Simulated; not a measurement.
# Bands of ZrSe₂ along high-symmetry lines

A single layer of ZrSe₂ with a hexagonal cell, 3.2 Å from its lowest to its highest nuclei; a = 3.807 Å in the plane. These bands were computed with PBE (a plane-wave cutoff of 420 eV and 6 × 6 × 1 k-points). Dots are the computed points. Zero is the top of the valence band.

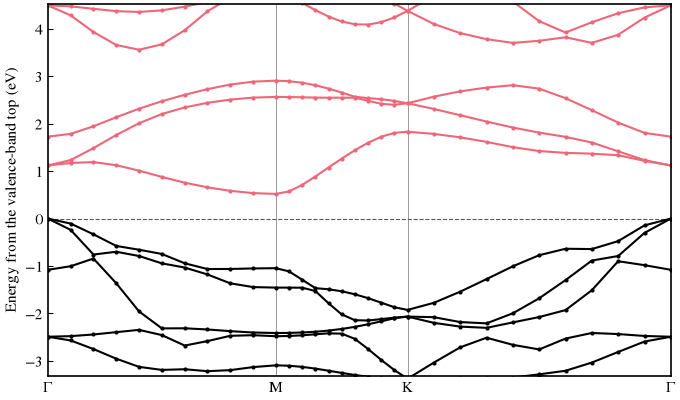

On the lines shown, the highest filled state is at Γ, the lowest empty one at M. That makes an indirect gap of 0.52 eV. Vertical transitions start at 1.12 eV, at Γ. Gaps from PBE tend to fall short of measured ones, often by a third or more. Spin–orbit coupling isn't included.

```
point  highest filled (eV)  lowest empty (eV)  difference (eV)
    Γ                 0.00               1.12             1.12
    M                −1.05               0.52             1.57
    K                −1.93               1.83             3.76
```

The run (SCF and bands, PBE, ZrSe2, 3 atoms, k-mesh 6×6×1, cutoff 420 eV) took 4 s on 8 threads of Arm Neoverse V2, shared host.
